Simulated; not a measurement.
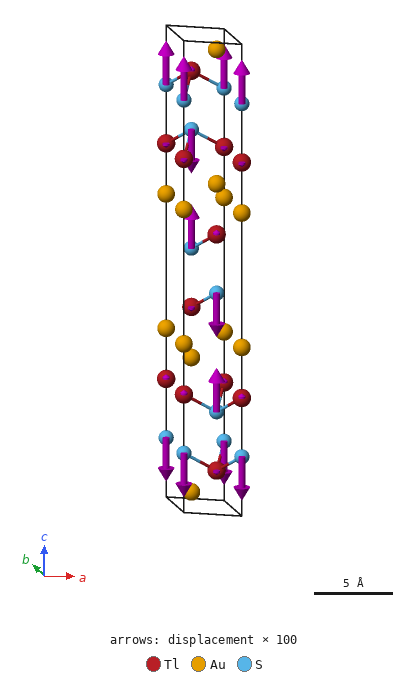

This is a relaxation of crystalline TlAuS (built on the YOF-166 type type). The starting structure is drawn; purple arrows show the displacements (the part carried along by the change of the cell is left out), magnified 100 times.

The picture is a ball-and-stick view of the conventional cell (3 times the calculation's cell), seen slightly off an axis. Lengths and directions refer to the drawn axes.

Level of theory: DFT, r2SCAN+rVV10, plane waves, PAW.

The input:
```yaml
crystal:
  lattice:
    - [1.9252333329, 1.111533983, 10.6127717039]
    - [-1.9252333329, 1.111533983, 10.6127717039]
    - [0.0, -2.223067966, 10.6127717039]
  atoms:
    - { symbol: Tl, position: [0.7496838417, 0.7496838417, 0.7496838417] }
    - { symbol: Tl, position: [0.2503161583, 0.2503161583, 0.2503161583] }
    - { symbol: Au, position: [0.6424423806, 0.6424423806, 0.6424423806] }
    - { symbol: Au, position: [0.3575576194, 0.3575576194, 0.3575576194] }
    - { symbol: S, position: [0.1256988612, 0.1256988612, 0.1256988612] }
    - { symbol: S, position: [0.8743011388, 0.8743011388, 0.8743011388] }
kpoints:
  mp_grid: { grid: [8, 8, 8] }
hamiltonian:
  xc: r2scan
  dispersion: rvv10
scf:
  occupations: { method: fermi_dirac, width: 0.03 }
relax:
  f_tol: 0.01
  cell: {}
  max_steps: 120
```

Command:
```bash
dft run input.yaml --threads 2 --pin off --max-ram 29491MiB --backend cpu --events-out ev --progress --plain --runs-dir out
```

Q: Atoms of which element are displaced furthest, and by how much?

A: Sulfur: up to 0.030 Å, against 0.003 Å for thallium.

Q: What did the optimiser do to the structure, and how much energy did it gain?

A: After 4 accepted moves (6 points after the start) the energy has fallen by 9.2 meV per cell of the calculation. Largest force component: 0.096 eV/Å at the start, 0.0064 eV/Å at the end. The pressure goes from 0.75 to 0.02 GPa. The line search rejected the trial step at point 1 of the run, counted from 0. The SCF was repeated once at an unchanged geometry on a basis and grid sized afresh for the cell, which shifted the energy by 0.4 meV per cell of the calculation at most. The largest moves relative to the cell, 0.030 Å, are those of S5 and S6. S5 goes along −c. By element the largest moves are S 0.030 Å, Tl 0.003 Å, Au 0.002 Å. The drawn cell changes as follows: a = b 3.850 → 3.842 Å (−0.2 %), c 31.838 → 32.449 Å (+1.9 %); the volume changes by +1.5 %. Among the contacts that change: Au3–Au4 2.706 → 2.721 Å, Tl1–S5 2.606 → 2.601 Å. The space group stays R-3m (No. 166).

Run time: the r2SCAN+rVV10 relaxation behind this (6 atoms in its input) took 2.5 min of wall time on 2 threads of AMD EPYC 7R13 (Zen 3), with a peak memory of 1.2 GiB. The host was shared, so the time is rough. The program was a development build.
